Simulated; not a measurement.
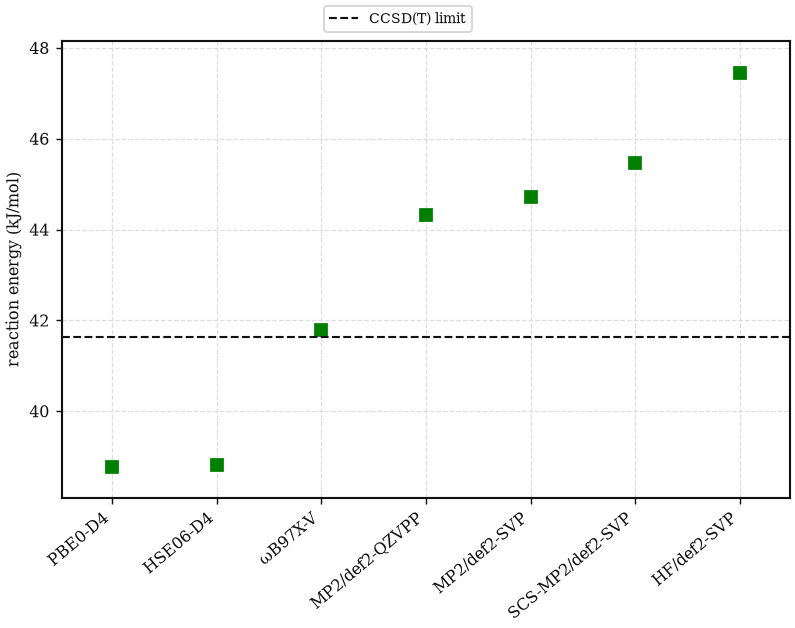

Electronic reaction energy of SiH₄S₂O (O[SiH](S)S) + PH₃ (P) → SiPH₅SO (O[SiH](P)S) + H₂S (S) (SMILES in brackets) at several levels (functionals in def2-TZVPP unless a basis is named), isolated molecules at PBE0-D4 triple-zeta geometries, minima by their frequencies, no zero-point or thermal terms. The line is frozen-core CCSD(T) at the basis limit (MP2 extrapolated from triple and quadruple zeta, plus CCSD(T) less MP2 in a smaller set). The distance of MP2/def2-QZVPP, MP2/def2-SVP, SCS-MP2/def2-SVP and HF/def2-SVP to the limit includes basis error.

What range do the values span, the line included?

From 38.8 kJ/mol (PBE0-D4) to 47.5 kJ/mol (HF/def2-SVP).

Which level comes closest to the line (CCSD(T) limit), and which misses most?

Closest ωB97X-V (41.8 kJ/mol), against 41.6 kJ/mol; farthest HF/def2-SVP (47.5 kJ/mol).
